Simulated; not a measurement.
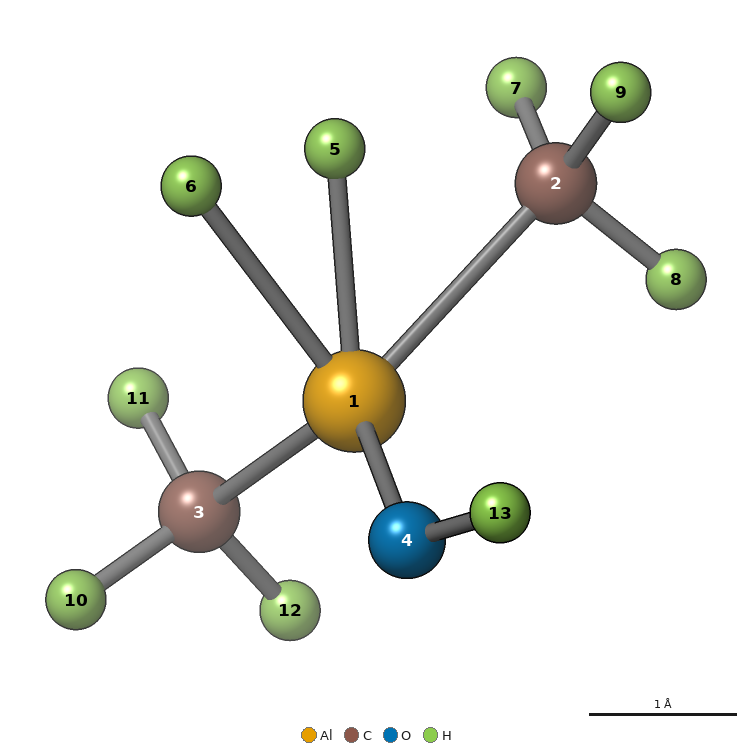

The picture comes from a calculation with the program.

Orthographic view. Atoms fade into the background with distance from the viewer. Geometry: start.

Write a Z-matrix (Å, degrees) in the order of the atom numbers, with these reference atoms: 2 to 1; 3 to 1, 2; 4 to 1, 3, 2; 5 to 1, 4, 3; 6 to 1, 4, 5; 7 to 2, 5, 6; 8 to 2, 7, 5; 9 to 2, 7, 8; 10 to 3, 1, 4; 11 to 3, 10, 1; 12 to 3, 10, 11; 13 to 4, 1, 5.

```
Al 
C    1   2.078
C    1   1.941   2   117.4
O    1   1.712   3   119.8   2  -151.3
H    1   1.736   4   117.4   3   150.2
H    1   1.928   4   107.1   5   -34.7
H    2   1.102   5    91.4   6   114.5
H    2   1.109   7   106.2   5   157.8
H    2   1.102   7   108.7   8   113.5
H    3   1.102   1   111.2   4    41.5
H    3   1.102  10   108.0   1  -123.7
H    3   1.103  10   107.2  11  -115.5
H    4   0.957   1   127.9   5   -42.3
```

The PBE0-D4/def2-SVP run behind this (13 atoms in its input) took 1.8 min of wall time on 3 threads of Intel Xeon at 2.3 GHz. The command was `dft run in.yaml --threads 3 --pin off --events-out ev --progress --plain --max-ram 6092MiB`. The host was shared, and the program was a development build.
